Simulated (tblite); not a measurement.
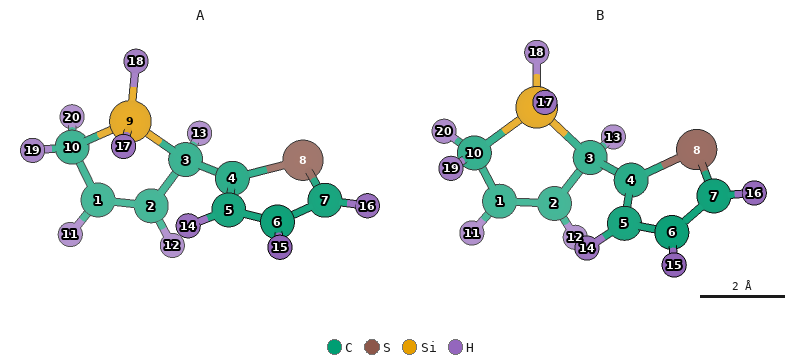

Two geometries of C₈H₁₀SSi, drawn at one scale. One is the start of a relaxation, the other its converged end. Style: ball-and-stick. Shown at a tilt.

These are results of GFN2-xTB geometry optimisation, gas phase in tblite, not measurements. 

> Which one is relaxed?

Structure B is the relaxed one. H17 moves most after the best rigid fit: 1.18 Å. By element the largest moves are H 1.18 Å, S 0.60 Å, Si 0.46 Å, C 0.41 Å. Among the contacts that change: C7–S8 1.850 → 1.724 Å, C5–C6 1.348 → 1.414 Å, C3–Si9 1.870 → 1.929 Å, C1–H11 1.134 → 1.081 Å. Bond angles that change, for instance: S8–C7–H16 128.3° → 119.2°, Si9–C10–H20 104.2° → 113.1°, H19–C10–H20 114.7° → 106.1°. Among other motions, torsion angles change about Si9–C10 by about 35°, C3–Si9 by about 30°, C1–C10 by about 25°. The energy falls by 18.8 kcal/mol in 100 geometry steps.

Timing: the GFN2-xTB geometry optimisation behind this (20 atoms in its input) needed 1.1 s of wall time on one thread of Arm Neoverse V1, with a peak memory of 0.18 GiB. The host was shared, so the time is rough.
